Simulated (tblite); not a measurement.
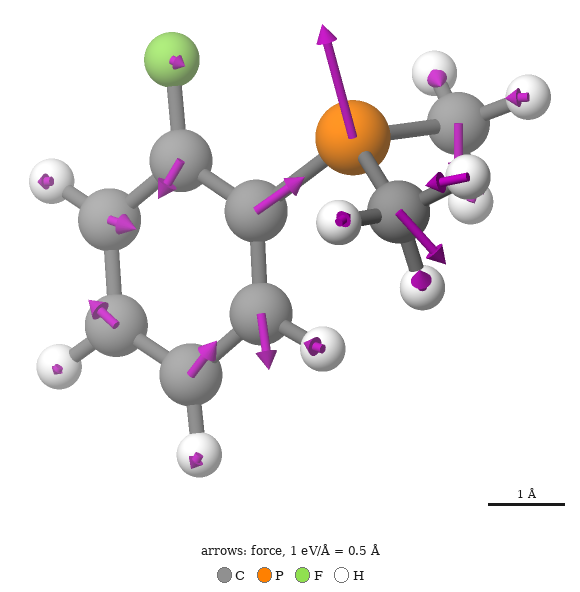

Starting geometry of C$_{8}$H$_{10}$FP with the computed forces as purple arrows. A ball-and-stick model, seen from a free direction.

Method: GFN2-xTB geometry optimisation, gas phase in tblite 0.8.0. 

What follows when this structure is relaxed?

It isn't relaxed: the largest force vector, on the P atom, is 3.19 eV/Å. The final displacements have little in common with the starting forces (cosine between the two patterns 0.12). An H atom moves most after the best rigid fit: 0.77 Å. By element the largest moves are H 0.77 Å, F 0.62 Å, C 0.45 Å, P 0.28 Å. Some distances before and after: C–H 1.130 → 1.089 Å, C–C 1.363 → 1.389 Å, C–H 1.103 → 1.079 Å, C–C 1.403 → 1.385 Å. Bond angles that change, for instance: C–P–C 108.5° → 97.3°, C–P–C 109.1° → 100.3°, P–C–C 118.8° → 126.3°. Among other motions, torsion angles change about C–P by about 30°. Over 107 geometry steps the energy falls by 0.728 eV. Cost: 0.73 s on 1 thread of Arm Neoverse V2, on a shared host.
